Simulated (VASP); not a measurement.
# SrO: structure and properties in VASP, part 2 of 4

Aim: relax SrO, then compute properties on the relaxed cell. The start is a cell from a database of measured crystal structures.

VASP 6.6.1, plane waves and PAW; the level of theory is named at each step.

So far, gap on the k-mesh (eV): step 2 (full relaxation (PBE)) 3.28; step 3 (k-mesh 7×7×7) 3.38. The relaxed cell has a = 5.205 Å (conventional setting).

## (4) Single point with fields (PBE)

Level of this step: PBE; plane waves and PAW (Sr_sv, O) (VASP).

A single point on the relaxed cell gives a clean self-consistent state, with density, ELF and potential written out.

Contents of INCAR:

```
SYSTEM = SrO
PREC = Accurate
ENCUT = 520
EDIFF = 1E-06
NELM = 100
ISMEAR = 0
SIGMA = 0.05
LREAL = .FALSE.
ALGO = Normal
GGA = PE
NBANDS = 14
LORBIT = 11
LWAVE = .FALSE.
LCHARG = .TRUE.
ISIF = 2
LELF = .TRUE.
LVHAR = .TRUE.
```

Contents of POSCAR:

```
SrO
1.0
    0.0000000000      2.6023968496      2.6023968496
    2.6023968496      0.0000000000      2.6023968496
    2.6023968496      2.6023968496      0.0000000000
Sr O
1 1
Direct
    0.0000000000      0.0000000000      0.0000000000
    0.5000000000      0.5000000000      0.5000000000
```

Contents of KPOINTS:

```
Automatic mesh
0
Gamma
7 7 7
0 0 0
```

The projector-augmented-wave data sets are Sr_sv and O (PBE family, release 64).

The run is started by

```bash
> mpirun -np 2 vasp_std
```

Log:

```text
[banner, memory and clock lines left out]
running    2 mpi-ranks, on    1 nodes
 distrk:  each k-point on    2 cores,    1 groups
 distr:  one band on    1 cores,    2 groups

 POSCAR found type information on POSCAR SrO
 POSCAR found :  2 types and       2 ions
 LDA part: xc-table for (Slater+PW92), standard interpolation
 POSCAR, INCAR and KPOINTS ok, starting setup
 FFT: planning ... GRIDC
 FFT: planning ... GRID_SOFT
 FFT: planning ... GRID
 WAVECAR not read
 entering main loop
       N       E                     dE             d eps       ncg     rms          rms(c)
DAV:   1     0.677713936784E+02    0.67771E+02   -0.83335E+03   568   0.110E+03
DAV:   2    -0.110605982733E+02   -0.78832E+02   -0.71721E+02   776   0.230E+02
[... 1 cycle as in an earlier step ...]
DAV:   4    -0.142526298078E+02   -0.71815E-01   -0.71805E-01   778   0.588E+00
DAV:   5    -0.142539013698E+02   -0.12716E-02   -0.12716E-02   686   0.570E-01    0.154E+01
[... 4 cycles as in an earlier step ...]
DAV:  10    -0.120549100194E+02   -0.44456E-03   -0.47222E-04   590   0.228E-01    0.128E-01
[... 2 cycles as in an earlier step ...]
DAV:  13    -0.120551015246E+02   -0.14698E-06   -0.28775E-06   614   0.153E-02
   1 F= -.12055102E+02 E0= -.12055102E+02  d E =-.630485E-21
```

Wall time 6.6 s (2 MPI ranks of AMD EPYC 7R43, shared host); peak memory 0.19 GiB.

OUTCAR, selected parts (step 4):

```text
The static configuration has the point symmetry O_h .

 Found     20 irreducible k-points:

   NELECT =      16.0000    total number of electrons

 E-fermi :   1.8134

  Total        0.0040850      0.0040850      0.0040850     -0.0000000      0.0000000     -0.0000000
  in kB        0.1856759      0.1856759      0.1856759     -0.0000000      0.0000000     -0.0000000
  external PRESSURE =       0.1856759 kB  Pullay stress =       0.0000000 kB

  FREE ENERGIE OF THE ION-ELECTRON SYSTEM (eV)
  ---------------------------------------------------
  free  energy   TOTEN  =       -12.0551015246 eV

  energy  without entropy=      -12.0551015246  energy(sigma->0) =      -12.05510152

[... 17 parts as in an earlier step ...]
```

Numbers from this step:

| Item | Value |
| --- | --- |
| SCF cycles | 13 |

Valence electrons inside each PAW sphere by angular momentum. Sphere charges, by row:

```
atom  s (e)  p (e)  d (e)  tot (e)
 Sr1  2.015  5.807  0.242    8.063
  O2  1.551  3.409      0     4.96
```

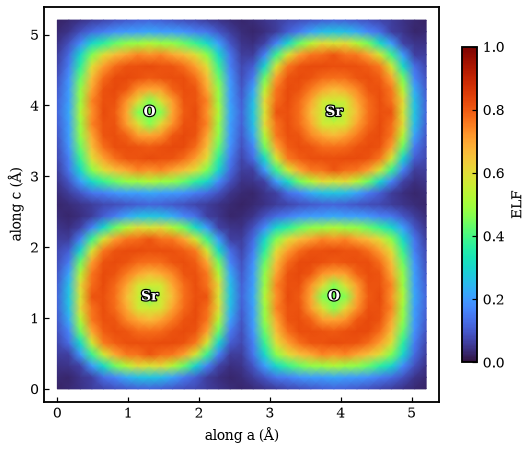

ELF in the ac plane of the conventional cell at fractional y = 0.000, with atoms of Sr and O within 0.2 Å of it. It is the smooth field of the valence electrons, not physical close to the nuclei. The map starts off the cell's origin, so that atoms lie inside it.

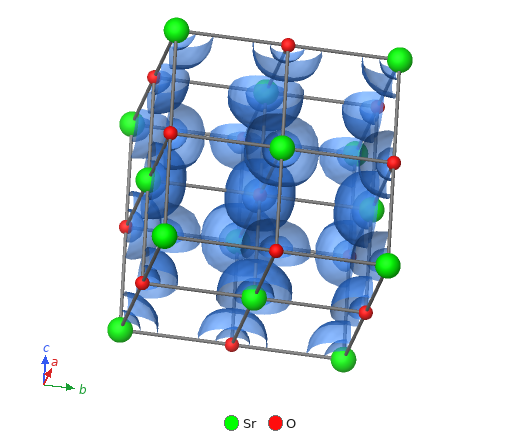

Surface of ELF = 0.75.

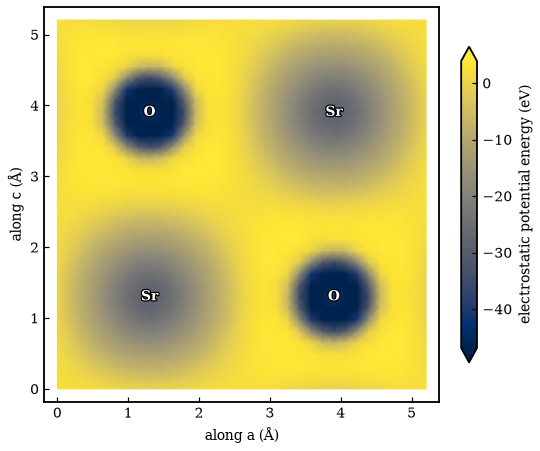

Electrostatic potential energy in the ac plane of the conventional cell at fractional y = 0.000, with atoms of Sr and O within 0.2 Å of it. With pseudopotentials it is smooth inside the atoms' cores, unlike the true potential. The map starts off the cell's origin, so that atoms lie inside it.

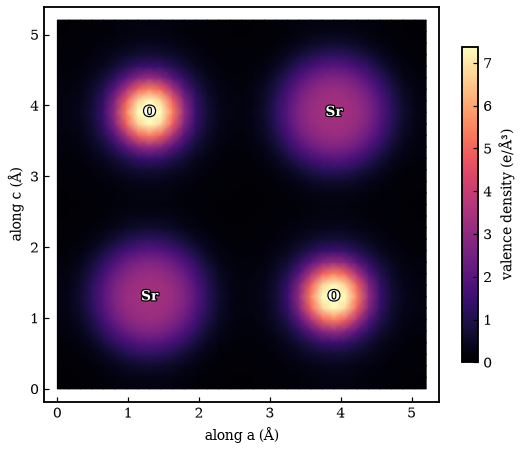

Valence density in the ac plane of the conventional cell at fractional y = 0.000, with atoms of Sr and O within 0.2 Å of it. It is the smooth field of the valence electrons, not physical close to the nuclei. The map starts off the cell's origin, so that atoms lie inside it.

In this run the pressure is 0.02 GPa, small enough to go on.

## (5) Band structure (PBE)

Levels along the symmetry lines show where the bands peak and cross; KPOINTS_OPT computes them in the converged potential.

Contents of INCAR:

```
SYSTEM = SrO
PREC = Accurate
ENCUT = 520
EDIFF = 1E-06
NELM = 100
ISMEAR = 0
SIGMA = 0.05
LREAL = .FALSE.
ALGO = Normal
GGA = PE
NBANDS = 20
LORBIT = 11
LWAVE = .FALSE.
LCHARG = .FALSE.
KPAR = 2
```

POSCAR is that of step 4.

KPOINTS is that of step 4.

Contents of KPOINTS_OPT:

```
Line mode
16
Line-mode
Reciprocal
  0.00000000   0.00000000   0.00000000 GAMMA
  0.50000000   0.00000000   0.50000000 X

  0.50000000   0.00000000   0.50000000 X
  0.50000000   0.25000000   0.75000000 W

  0.50000000   0.25000000   0.75000000 W
  0.37500000   0.37500000   0.75000000 K

  0.37500000   0.37500000   0.75000000 K
  0.00000000   0.00000000   0.00000000 GAMMA

  0.00000000   0.00000000   0.00000000 GAMMA
  0.50000000   0.50000000   0.50000000 L

  0.50000000   0.50000000   0.50000000 L
  0.62500000   0.25000000   0.62500000 U

  0.62500000   0.25000000   0.62500000 U
  0.50000000   0.25000000   0.75000000 W

  0.50000000   0.25000000   0.75000000 W
  0.50000000   0.50000000   0.50000000 L

  0.50000000   0.50000000   0.50000000 L
  0.37500000   0.37500000   0.75000000 K

  0.62500000   0.25000000   0.62500000 U
  0.50000000   0.00000000   0.50000000 X
```

The run is started by

```bash
> mpirun -np 2 vasp_std
```

Log:

```text
[... set-up lines as in an earlier step ...]
 entering main loop
       N       E                     dE             d eps       ncg     rms          rms(c)
DAV:   1     0.656979099279E+02    0.65698E+02   -0.80833E+03   800   0.781E+02
DAV:   2    -0.110517846996E+02   -0.76750E+02   -0.71381E+02  1008   0.188E+02
DAV:   3    -0.141960976501E+02   -0.31443E+01   -0.31130E+01  1080   0.302E+01
DAV:   4    -0.142522565963E+02   -0.56159E-01   -0.56113E-01   984   0.379E+00
DAV:   5    -0.142538629886E+02   -0.16064E-02   -0.16062E-02   960   0.489E-01    0.154E+01
DAV:   6    -0.122051050985E+02    0.20488E+01   -0.39240E+00   876   0.144E+01    0.180E+01
DAV:   7    -0.120643242097E+02    0.14078E+00   -0.24760E-01   872   0.364E+00    0.105E+01
DAV:   8    -0.120538464187E+02    0.10478E-01   -0.14662E-01  1040   0.286E+00    0.423E-01
DAV:   9    -0.120544929845E+02   -0.64657E-03   -0.55860E-03   952   0.388E-01    0.253E-01
DAV:  10    -0.120549998523E+02   -0.50687E-03   -0.67381E-04   892   0.189E-01    0.468E-02
DAV:  11    -0.120550825796E+02   -0.82727E-04   -0.80549E-05   912   0.565E-02    0.230E-02
DAV:  12    -0.120551015475E+02   -0.18968E-04   -0.21357E-05   888   0.281E-02    0.743E-03
DAV:  13    -0.120551013819E+02    0.16558E-06   -0.56627E-07   780   0.543E-03
   1 F= -.12055101E+02 E0= -.12055101E+02  d E =-.775867E-24
 Start KPOINTS_OPT (optional k-point list driver)
k-point batch [1-20\160]
       N       E                     dE             ncg
DAV:   1    -0.162845842792E+04   -0.91391E+04      800
DAV:   2    -0.313534664871E+04   -0.15069E+04      956
DAV:   3    -0.319154685888E+04   -0.56200E+02     1092
DAV:   4    -0.319243756587E+04   -0.89071E+00     1004
DAV:   5    -0.319244657468E+04   -0.90088E-02     1028
DAV:   6    -0.319244682159E+04   -0.24690E-03      984
DAV:   7    -0.319244683048E+04   -0.88969E-05      928
DAV:   8    -0.319244683084E+04   -0.36056E-06      664
[...]
k-point batch [141-160\160]
       N       E                     dE             ncg
DAV:   1    -0.170986112649E+04   -0.14365E+05      808
DAV:   2    -0.318007086059E+04   -0.14702E+04      996
DAV:   3    -0.323065002960E+04   -0.50579E+02     1124
DAV:   4    -0.323161719040E+04   -0.96716E+00      888
DAV:   5    -0.323163629633E+04   -0.19106E-01     1032
DAV:   6    -0.323163682628E+04   -0.52994E-03      892
DAV:   7    -0.323163684116E+04   -0.14882E-04      964
DAV:   8    -0.323163684153E+04   -0.37108E-06      592
```

The job ended after 35 s (2 MPI ranks; peak memory 0.26 GiB).

From OUTCAR (step 5):

```text
   k-points           NKPTS =     20   k-points in BZ     NKDIM =     20   number of bands    NBANDS=     20

   NELECT =      16.0000    total number of electrons

 E-fermi :   1.8385

 k-point     1 :       0.0000    0.0000    0.0000
  band No.  band energies     occupation
    ...
      4     -12.6980      2.00000
      5     -12.6980      2.00000
      6       1.4949      2.00000
      7       1.4949      2.00000
      8       1.4949      2.00000
      9       5.2228      0.00000
     10       7.6234      0.00000
     11       7.6234      0.00000
     12       7.6234      0.00000
     13       9.7104      0.00000
    ...

  Total        0.0068137      0.0068137      0.0068137      0.0000000      0.0000000      0.0000000
  in kB        0.3097006      0.3097006      0.3097006      0.0000000      0.0000000      0.0000000
  external PRESSURE =       0.3097006 kB  Pullay stress =       0.0000000 kB

 POSITION                                       TOTAL-FORCE (eV/Angst)
 -----------------------------------------------------------------------------------
      0.00000      0.00000      0.00000        -0.000000     -0.000000      0.000000
      2.60240      2.60240      2.60240         0.000000      0.000000     -0.000000
 -----------------------------------------------------------------------------------
    total drift:                                0.000000      0.000000      0.000000

  FREE ENERGIE OF THE ION-ELECTRON SYSTEM (eV)
  ---------------------------------------------------
  free  energy   TOTEN  =       -12.0551013819 eV

  energy  without entropy=      -12.0551013819  energy(sigma->0) =      -12.05510138

[... 8 parts as in an earlier step ...]

[... 8 further parts left out ...]
```

Numbers from this step:

```
bands                             : 20
Fermi energy                      : 1.839 eV
pressure                          : 0.03097 GPa
least gap on mesh and path        : 3.283 eV
least direct gap on mesh and path : 3.394 eV
conduction bottom at k            : 0.5, 0, 0.5
least direct gap at k             : 0.5, 0, 0.5
```

Electronic bands along the path, in eV, zero at the valence-band top; v1 is the highest filled band, c1 the lowest empty one:

| point | v3 | v2 | v1 | c1 | c2 | c3 | c4 |
| --- | --- | --- | --- | --- | --- | --- | --- |
| Γ | 0.00 | 0.00 | 0.00 | 3.73 | 6.13 | 6.13 | 6.13 |
| X | -0.49 | -0.11 | -0.11 | 3.28 | 7.53 | 9.93 | 10.06 |
| W | -1.07 | -0.47 | -0.47 | 5.92 | 5.92 | 8.35 | 10.81 |
| K | -0.94 | -0.56 | -0.52 | 4.73 | 7.72 | 8.45 | 9.91 |
| Γ | 0.00 | 0.00 | 0.00 | 3.73 | 6.13 | 6.13 | 6.13 |
| L | -2.10 | -1.07 | -1.07 | 6.39 | 8.17 | 8.64 | 8.64 |
| U | -0.94 | -0.56 | -0.52 | 4.73 | 7.72 | 8.45 | 9.91 |
| W | -1.07 | -0.47 | -0.47 | 5.92 | 5.92 | 8.35 | 10.81 |
| L | -2.10 | -1.07 | -1.07 | 6.39 | 8.17 | 8.64 | 8.64 |
| K | -0.94 | -0.56 | -0.52 | 4.73 | 7.72 | 8.45 | 9.91 |
| jump to U | -0.94 | -0.56 | -0.52 | 4.73 | 7.72 | 8.45 | 9.91 |
| X | -0.49 | -0.11 | -0.11 | 3.28 | 7.53 | 9.93 | 10.06 |

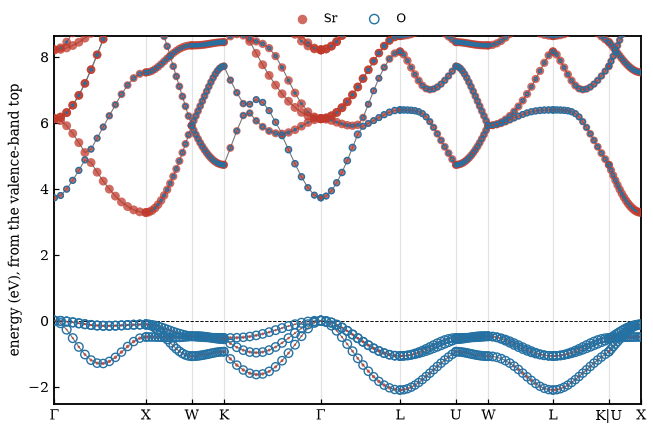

Electronic bands along the path; dots are coloured as in the legend, and their area grows with the weight.

The path lowers the gap by 0.09 eV against the mesh alone, so a band edge lies off the mesh.

The path shows an indirect gap of 3.28 eV (valence top at Γ, conduction bottom at X). The least direct gap is 3.39 eV.

## (6) Density of states (PBE)

Here the states are counted by energy and projected on the atoms. The mesh is finer than in the run before.

INCAR, as its differences from that of step 5:

```diff
@@ -5,3 +5,3 @@
 NELM = 100
-ISMEAR = 0
+ISMEAR = -5
 SIGMA = 0.05
@@ -15 +15,2 @@
 KPAR = 2
+NEDOS = 2001
```

POSCAR is that of step 5.

Contents of KPOINTS:

```
Automatic mesh
0
Gamma
11 11 11
0 0 0
```

The run is started by

```bash
> mpirun -np 2 vasp_std
```

Log:

```text
[... set-up lines as in an earlier step ...]
 entering main loop
       N       E                     dE             d eps       ncg     rms          rms(c)
DAV:   1     0.666339796220E+02    0.66634E+02   -0.78853E+03  2240   0.776E+02
DAV:   2    -0.112767300813E+02   -0.77911E+02   -0.73138E+02  2828   0.190E+02
DAV:   3    -0.142032331028E+02   -0.29265E+01   -0.29021E+01  2968   0.300E+01
DAV:   4    -0.142528447217E+02   -0.49612E-01   -0.49592E-01  2788   0.368E+00
DAV:   5    -0.142538803492E+02   -0.10356E-02   -0.10356E-02  2804   0.440E-01    0.154E+01
DAV:   6    -0.122121846471E+02    0.20417E+01   -0.38452E+00  2416   0.144E+01    0.181E+01
DAV:   7    -0.120643054696E+02    0.14788E+00   -0.20303E-01  2484   0.363E+00    0.105E+01
DAV:   8    -0.120536574505E+02    0.10648E-01   -0.14400E-01  2848   0.285E+00    0.399E-01
DAV:   9    -0.120545085446E+02   -0.85109E-03   -0.56780E-03  2664   0.375E-01    0.257E-01
DAV:  10    -0.120549995597E+02   -0.49102E-03   -0.63151E-04  2532   0.183E-01    0.519E-02
DAV:  11    -0.120550933244E+02   -0.93765E-04   -0.85086E-05  2604   0.575E-02    0.260E-02
DAV:  12    -0.120551130308E+02   -0.19706E-04   -0.21740E-05  2488   0.283E-02    0.802E-03
DAV:  13    -0.120551129144E+02    0.11632E-06   -0.48879E-07  2148   0.506E-03
   1 F= -.12055113E+02 E0= -.12055113E+02  d E =0.000000E+00
```

Elapsed: 19 s, on 2 MPI ranks; peak memory 0.29 GiB; 36 s of CPU time.

OUTCAR, selected parts (step 6):

```text
   k-points           NKPTS =     56   k-points in BZ     NKDIM =     56   number of bands    NBANDS=     20

   NELECT =      16.0000    total number of electrons

 E-fermi :   1.5014

 k-point     1 :       0.0000    0.0000    0.0000
  band No.  band energies     occupation
    ...
      4     -12.6979      2.00000
      5     -12.6979      2.00000
      6       1.4949      2.00000
      7       1.4949      2.00000
      8       1.4949      2.00000
      9       5.2227      0.00000
     10       7.6234      0.00000
     11       7.6234      0.00000
     12       7.6234      0.00000
     13       9.7104      0.00000
    ...

  Total        0.0062604      0.0062604      0.0062604      0.0000000     -0.0000000      0.0000000
  in kB        0.2845543      0.2845543      0.2845543      0.0000000     -0.0000000      0.0000000
  external PRESSURE =       0.2845543 kB  Pullay stress =       0.0000000 kB

  FREE ENERGIE OF THE ION-ELECTRON SYSTEM (eV)
  ---------------------------------------------------
  free  energy   TOTEN  =       -12.0551129144 eV

  energy  without entropy=      -12.0551129144  energy(sigma->0) =      -12.05511291

[... 8 parts as in an earlier step ...]

[... 9 further parts left out ...]
```

This step gave:

| Property | Result |
| --- | --- |
| irreducible k-points | 56 |
| Fermi energy | 1.501 eV |
| pressure | 0.02846 GPa |
| conduction bottom at k | 0.4545, 0.4545, 0 |
| least direct gap at k | 0.4545, 0.4545, 0 |
| gap on the k-mesh | 3.320 eV |
| least direct gap on the k-mesh | 3.435 eV |

The density of states has structure finer than the step of the table below, so its rows give means over 2 eV, whole bins alone (the curve runs from -12.0 to 11.2 eV). Peaks (eV: height): total -0.5: 6.96, 6.8: 2.08, 8.6: 3.86, 11.0: 2.84; O p -0.5: 4.08; Sr d 5.7: 0.523, 8.6: 2.10, 10.7: 1.53, 11.0: 1.84; Sr p -0.5: 0.334, 7.1: 0.108, 8.7: 0.0856; Sr s -1.5: 0.0729, 6.7: 0.0653, 8.6: 0.021.

States under -12.0 eV and over 11.2 eV are left out. Table of density of states by energy, zero at the valence-band top; means over each step; values in states/eV/cell:

```csv
energy (eV),total,O p,Sr d,Sr p,Sr s,O s
-4,0,0,0,0,0,0
-2,0.874,0.442,0.0354,0.0136,0.0231,0.00101
0,2.13,1.26,0.0791,0.0692,0.00336,9.6e-4
2,0,0,0,0,0,0
4,0.334,0.0168,0.114,0.00220,0.00532,0.00330
6,1.36,0.156,0.407,0.0390,0.0363,0.0234
8,1.79,0.111,0.881,0.0501,0.0169,0.0440
10,1.61,0.127,1.03,0.0255,0.00188,0.00358
```

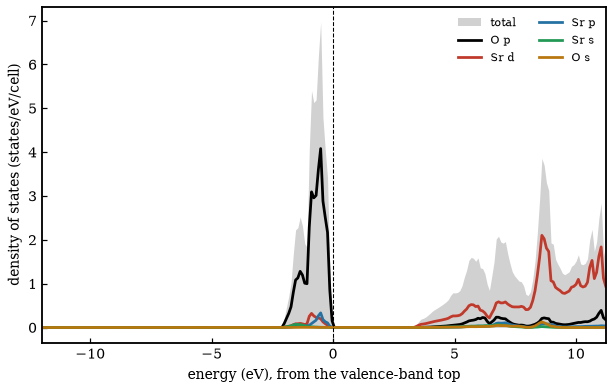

Density of states against energy.

The gap on this mesh is 3.32 eV. In the top eV of the valence band the largest shares in the PAW spheres are O p 59 %; in the lowest eV of the conduction band, Sr d 36 %. The rest lies in smaller channels or between the spheres.

(Continued in part 3 of 4.)

[Lines on the potential files, build, host, timing and source positions are cut from VASP's logs without a mark.]

[Logs are printed without paths, hosts, clocks, repeated set-up lines and the standing remarks that a program may print on its own settings, such as how far it seeks lower states.]

[Hosts, paths, dates, database ids (printed as entryN), source tags and the programs' standing remarks are cut or masked in the printed files.]

[A measured line is paired with the nearest computed mode of its activity, which favours agreement.]

[In band tables of VASP the shares of atoms and orbitals are scaled to a sum of 1 inside the atoms' spheres.]
